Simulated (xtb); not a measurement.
# C3H4BClS (SMILES C#CB(Cl)SC) at GFN1-xTB

Wanted: a structure relaxation of C3H4BClS. 

The results are computed with xtb 6.7.1 later snapshot.

5 further runs of the same task are left out: 5 set aside as unsound or not needed.

## 1. Starting point

C3H4BClS has 10 atoms, charge 0, and is taken as a singlet. SMILES: `C#CB(Cl)SC`. The coordinates come from a GFN2-xTB relaxation. This is one conformer, not always the lowest. The run starts from this shape.

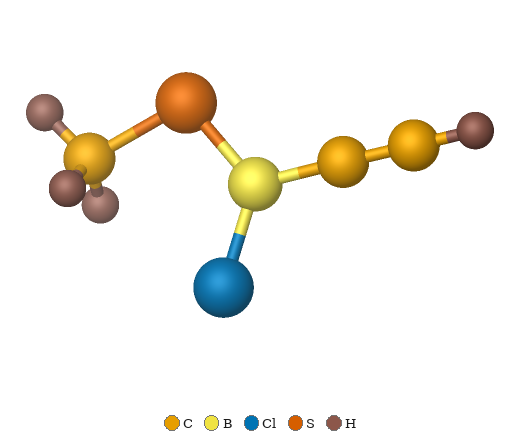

Viewed from a chosen angle; carbon amber, boron yellow, chlorine blue, sulfur orange, hydrogen brown.

## 2. A geometry optimisation at GFN1-xTB

File .CHRG:

```
0
```

File .UHF:

```
0
```

File input.xyz:

```xyz
10

C      1.87877    -2.65460     0.22943
C      1.11294    -1.74184     0.05245
B      0.14117    -0.61507    -0.18576
Cl    -1.15583    -0.83583    -1.31880
S      0.35747     0.91591     0.71040
C     -1.02744     1.94383     0.11119
H      2.55088    -3.44731     0.38829
H     -0.94341     2.90347     0.60942
H     -0.94735     2.06611    -0.96394
H     -1.96720     1.46533     0.36733
```

Started as:

```
$ xtb input.xyz --gfn 1 -o vtight > run.log
```

The log of the run:

```text
* xtb version 6.7.1
   ID    Z sym.   atoms
    1    6 C      1, 2, 6
    2    5 B      3
    3   17 Cl     4
    4   16 S      5
    5    1 H      7-10

           -------------------------------------------------
          |                Calculation Setup                |
           -------------------------------------------------

          program call               : xtb input.xyz --gfn 1 -o vtight
          coordinate file            : input.xyz
          omp threads                :                     1

           -------------------------------------------------
          |                 G F N 1 - x T B                 |
           -------------------------------------------------

      * Hamiltonian:
        H0-scaling (s, p, d)           1.850000    2.250000    2.000000
        zeta-weighting                 0.000000
      * Dispersion:
        s8                             2.400000
        a1                             0.630000
        a2                             5.000000
        s9                             0.000000
      * Repulsion:
        kExp                           1.500000
        rExp                           1.000000
      * Coulomb:
        alpha                          2.000000
        third order                    atomic
        anisotropic                    false
      * Halogen bond correction:
        rad-scale                      1.300000
        damping                        0.440000

          ...................................................
          :                      SETUP                      :
          :.................................................:
          :  # basis functions                  44          :
          :  # atomic orbitals                  42          :
          :  # shells                           22          :
          :  # electrons                        32          :
          :  # halogen bonds                     1          :
          :  max. iterations                   250          :
          :  Hamiltonian                  GFN1-xTB          :
          :  restarted?                      false          :
          :  GBSA solvation                  false          :
          :  PC potential                    false          :
          :  electronic temp.          300.0000000     K    :
          :  accuracy                    1.0000000          :
          :  -> integral cutoff          0.2500000E+02      :
          :  -> integral neglect         0.1000000E-07      :
          :  -> SCF convergence          0.1000000E-05 Eh   :
          :  -> wf. convergence          0.2000000E-04 e    :
          :  Broyden damping             0.4000000          :
          :  net charge                          0          :
          :  unpaired electrons                  0          :
          ...................................................

 iter      E             dE          RMSdq      gap      omega  full diag
   1    -18.0652599 -0.180653E+02  0.845E+00    4.61       0.0  T
   2    -18.0912342 -0.259743E-01  0.513E+00    3.93       1.0  T
   3    -18.0887467  0.248749E-02  0.111E+00    4.13       1.0  T
[... 7 lines of this table left out ...]
  11    -18.0936752 -0.905587E-11  0.790E-06    3.97    4002.9  T

   *** convergence criteria satisfied after 11 iterations ***

         #    Occupation            Energy/Eh            Energy/eV
      -------------------------------------------------------------
         1        2.0000           -0.9121811             -24.8217
       ...           ...                  ...                  ...
        10        2.0000           -0.5023085             -13.6685
        11        2.0000           -0.4958559             -13.4929
        12        2.0000           -0.4833495             -13.1526
[... 8 lines of this table left out ...]
        21                         -0.1440185              -3.9189
       ...                                ...                  ...
        42                          1.3944772              37.9457
      -------------------------------------------------------------
                  HL-Gap            0.1460130 Eh            3.9732 eV
             Fermi-level           -0.3542226 Eh           -9.6389 eV

 SCC (total)                   0 d,  0 h,  0 min,  0.007 sec
 SCC setup                      ...        0 min,  0.000 sec (  0.825%)
 Dispersion                     ...        0 min,  0.000 sec (  0.380%)
 classical contributions        ...        0 min,  0.000 sec (  0.112%)
 integral evaluation            ...        0 min,  0.002 sec ( 21.841%)
 iterations                     ...        0 min,  0.003 sec ( 37.702%)
 molecular gradient             ...        0 min,  0.003 sec ( 37.502%)
 printout                       ...        0 min,  0.000 sec (  1.489%)

[... 3 lines left out ...]
         :: total energy             -17.857247479624 Eh    ::
[... 31 lines left out ...]
          :   energy convergence         0.1000000E-06 Eh   :
          :   grad. convergence          0.2000000E-03 Eh/α :
[... 26 lines left out ...]
 * total energy  :   -17.8572475 Eh     change       -0.1847411E-12 Eh
[... 16 lines left out ...]
 * total energy  :   -17.8577739 Eh     change       -0.5264465E-03 Eh
[... 16 lines left out ...]
 * total energy  :   -17.8579284 Eh     change       -0.1545234E-03 Eh
[... 16 lines left out ...]
 * total energy  :   -17.8575261 Eh     change        0.4023449E-03 Eh
[... 16 lines left out ...]
 * total energy  :   -17.8579536 Eh     change       -0.4274726E-03 Eh
[... 18 lines left out ...]
 * total energy  :   -17.8577749 Eh     change        0.1786521E-03 Eh
[... 17 lines left out ...]
 * total energy  :   -17.8579661 Eh     change       -0.1911953E-03 Eh
[... 15 lines left out ...]
 * total energy  :   -17.8579672 Eh     change       -0.1083801E-05 Eh
[... 16 lines left out ...]
 * total energy  :   -17.8579688 Eh     change       -0.1557760E-05 Eh
[... 14 lines left out ...]
 * total energy  :   -17.8579692 Eh     change       -0.4597530E-06 Eh
[... 15 lines left out ...]
 * total energy  :   -17.8579696 Eh     change       -0.3676894E-06 Eh
[... 15 lines left out ...]
 * total energy  :   -17.8579697 Eh     change       -0.6407492E-07 Eh
[... 4 lines left out ...]
   *** GEOMETRY OPTIMIZATION CONVERGED AFTER 12 ITERATIONS ***
[... 2 lines left out ...]
 total energy gain   :        -0.0007222 Eh       -0.4532 kcal/mol
[... 15 lines left out ...]
 final structure:
[... 32 lines left out ...]
          |                Final Singlepoint                |
[... 19 lines left out ...]
          :  -> SCF convergence          0.1000000E-05 Eh   :
          :  -> wf. convergence          0.2000000E-04 e    :
[... 10 lines left out ...]
   *** convergence criteria satisfied after 3 iterations ***

         #    Occupation            Energy/Eh            Energy/eV
      -------------------------------------------------------------
         1        2.0000           -0.9072689             -24.6880
       ...           ...                  ...                  ...
        10        2.0000           -0.5014067             -13.6440
        11        2.0000           -0.4937179             -13.4347
        12        2.0000           -0.4846774             -13.1887
[... 8 lines of this table left out ...]
        21                         -0.1465496              -3.9878
       ...                                ...                  ...
        42                          1.3807098              37.5710
      -------------------------------------------------------------
                  HL-Gap            0.1480028 Eh            4.0274 eV
             Fermi-level           -0.3564959 Eh           -9.7007 eV

 SCC (total)                   0 d,  0 h,  0 min,  0.005 sec
 SCC setup                      ...        0 min,  0.000 sec (  0.780%)
 Dispersion                     ...        0 min,  0.000 sec (  0.288%)
 classical contributions        ...        0 min,  0.000 sec (  0.150%)
 integral evaluation            ...        0 min,  0.002 sec ( 30.800%)
 iterations                     ...        0 min,  0.001 sec ( 13.470%)
 molecular gradient             ...        0 min,  0.003 sec ( 52.622%)
 printout                       ...        0 min,  0.000 sec (  1.722%)

         :::::::::::::::::::::::::::::::::::::::::::::::::::::
         ::                     SUMMARY                     ::
         :::::::::::::::::::::::::::::::::::::::::::::::::::::
         :: total energy             -17.857969653434 Eh    ::
         :: gradient norm              0.000080973201 Eh/a0 ::
         :: HOMO-LUMO gap              4.027360073177 eV    ::
         ::.................................................::
         :: SCC energy               -18.090385006678 Eh    ::
         :: -> electrostatic           0.007017589420 Eh    ::
         :: repulsion energy           0.236703818923 Eh    ::
         :: dispersion energy         -0.004288465679 Eh    ::
         :: halogen bond corr.         0.000000000000 Eh    ::
         :: add. restraining           0.000000000000 Eh    ::
         :: total charge               0.000000000000 e     ::
         :::::::::::::::::::::::::::::::::::::::::::::::::::::

           -------------------------------------------------
          |                Property Printout                |
           -------------------------------------------------

    * Orbital Energies and Occupations

         #    Occupation            Energy/Eh            Energy/eV
      -------------------------------------------------------------
         1        2.0000           -0.9072689             -24.6880
       ...           ...                  ...                  ...
         4        2.0000           -0.6368586             -17.3298
         5        2.0000           -0.6052210             -16.4689
         6        2.0000           -0.5694171             -15.4946
[... 20 lines of this table left out ...]
        27                         -0.0477143              -1.2984
       ...                                ...                  ...
        42                          1.3807098              37.5710
      -------------------------------------------------------------
                  HL-Gap            0.1480028 Eh            4.0274 eV
             Fermi-level           -0.3564959 Eh           -9.7007 eV

  Mulliken/CM5 charges         n(s)   n(p)   n(d)
     1     -0.03583 -0.08370   1.104  2.931  0.000
     2     -0.11178 -0.04224   1.148  2.964  0.000
     3      0.31417  0.10316   0.959  1.727  0.000
[... 6 lines of this table left out ...]
    10      0.03801  0.09241   0.962  0.000  0.000

Wiberg/Mayer (AO) data.
largest (>0.10) Wiberg bond orders for each atom

 ---------------------------------------------------------------------------
     #   Z sym  total        # sym  WBO       # sym  WBO       # sym  WBO
 ---------------------------------------------------------------------------
     1   6      3.977 --     2      2.867     7      0.980
     2   6      3.966 --     1      2.867     3      1.059
     3   5      3.410 --     5      1.248     2      1.059     4      1.026
     4  17      1.157 --     3      1.026
     5  16      2.366 --     3      1.248     6      0.977
     6   6      3.975 --     8      0.991    10      0.990     9      0.990
                             5      0.977
     7   1      0.993 --     1      0.980
     8   1      1.010 --     6      0.991
     9   1      1.012 --     6      0.990
    10   1      1.012 --     6      0.990
 ---------------------------------------------------------------------------

Topologies differ in total number of bonds
Writing topology from bond orders to xtbtopo.mol

 dipole moment from electron density (au)
     X       Y       Z
   0.1510   0.3327   0.2765  total (Debye):    1.165

           -------------------------------------------------
          |                Geometry Summary                 |
           -------------------------------------------------

      molecular mass/u    :      118.3927237
   center of mass at/Å    :       -0.0594419      -0.2936133      -0.1857706
  moments of inertia/u·Å² :        0.1703427E+03   0.2840912E+03   0.4512587E+03
rotational constants/cm⁻¹ :        0.9896303E-01   0.5933880E-01   0.3735691E-01

 * 6 selected distances

     #   Z          #   Z                                           value/Å
     1   6          2   6                                         1.2057523
     3   5          4  17                                         1.7681106
     3   5          5  16                                         1.7718584 (max)
     6   6          8   1                                         1.0866315 (min)
     6   6          9   1                                         1.0878462
     6   6         10   1                                         1.0878480

 * 4 distinct bonds (by element types)

   Z      Z             #   av. dist./Å        max./Å        min./Å
   1 H    6 C           3     1.0874419     1.0878480     1.0866315
   6 C    6 C           1     1.2057523     1.2057523     1.2057523
   5 B   16 S           1     1.7718584     1.7718584     1.7718584
   5 B   17 Cl          1     1.7681106     1.7681106     1.7681106

optimized geometry written to: xtbopt.xyz

           -------------------------------------------------
          | TOTAL ENERGY              -17.857969653434 Eh   |
          | GRADIENT NORM               0.000080973201 Eh/α |
          | HOMO-LUMO GAP               4.027360073177 eV   |
           -------------------------------------------------

------------------------------------------------------------------------
------------------------------------------------------------------------
 total:
 * wall-time:     0 d,  0 h,  0 min,  0.086 sec
 *  cpu-time:     0 d,  0 h,  0 min,  0.086 sec
 * ratio c/w:     1.000 speedup
 SCF:
 * wall-time:     0 d,  0 h,  0 min,  0.007 sec
 *  cpu-time:     0 d,  0 h,  0 min,  0.007 sec
 * ratio c/w:     1.000 speedup
 ANC optimizer:
 * wall-time:     0 d,  0 h,  0 min,  0.074 sec
 *  cpu-time:     0 d,  0 h,  0 min,  0.074 sec
 * ratio c/w:     1.000 speedup
```

Standard error:

```text
normal termination of xtb
```

Wall time 0.094 s (1 thread of Arm Neoverse V2, shared host).

Step by step:

```tsv
step	energy from the first frame kept (eV)
0	0.0000
1	-0.0143
2	-0.0185
3	-0.0076
4	-0.0192
5	-0.0144
6	-0.0196
7	-0.0196
8	-0.0196
9	-0.0196
10	-0.0197
11	-0.0197
```

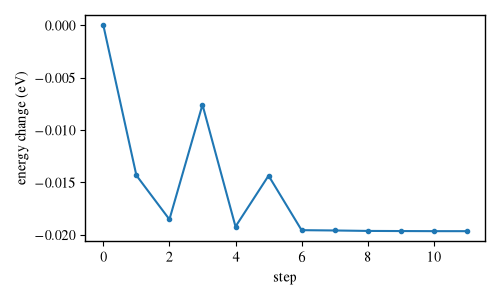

Energy along the run.

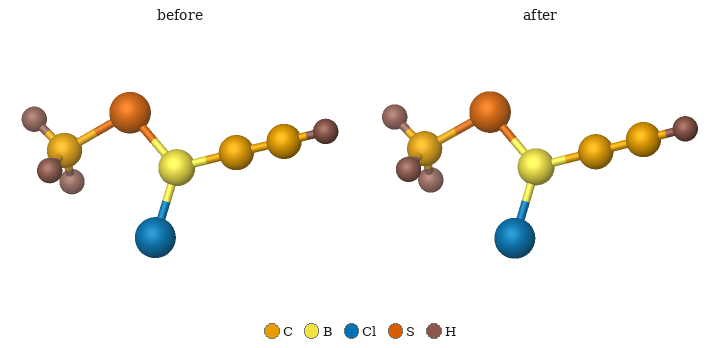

Before and after, at one scale.

After the run. Bond lengths: C1–C2 1.206 Å, C2–B3 1.510 Å, B3–Cl4 1.768 Å, B3–S5 1.772 Å, S5–C6 1.812 Å, C1–H7 1.059 Å, C6–H8 1.087 Å, C6–H9 1.088 Å, C6–H10 1.088 Å. Some angles: C1–C2–B3 179.9°, C2–B3–Cl4 118.9°, C2–B3–S5 118.6°, Cl4–B3–S5 122.6°, B3–S5–C6 103.5°, C2–C1–H7 179.9°, S5–C6–H8 106.8°, S5–C6–H9 110.7°, S5–C6–H10 110.7°, H8–C6–H9 109.6°.

## 3. Summary of results

Level: GFN1-xTB.

| quantity | value |
| --- | --- |
| total energy at the end | -17.85797 Eh |
| dipole moment | 1.17 D |
| HOMO energy | -11.71 eV |
| LUMO energy | -7.69 eV |
| HOMO–LUMO gap | 4.03 eV |
| dispersion energy | -11.26 kJ/mol |

At the final geometry: Bond lengths: C1–C2 1.206 Å, C2–B3 1.510 Å, B3–Cl4 1.768 Å, B3–S5 1.772 Å, S5–C6 1.812 Å, C1–H7 1.059 Å, C6–H8 1.087 Å, C6–H9 1.088 Å, C6–H10 1.088 Å. Some angles: C1–C2–B3 179.9°, C2–B3–Cl4 118.9°, C2–B3–S5 118.6°, Cl4–B3–S5 122.6°, B3–S5–C6 103.5°, C2–C1–H7 179.9°, S5–C6–H8 106.8°, S5–C6–H9 110.7°, S5–C6–H10 110.7°, H8–C6–H9 109.6°. The optimisation took 12 steps and changed the energy by -0.020 eV. Mulliken charges run from -0.21 on Cl4 to +0.31 on B3.
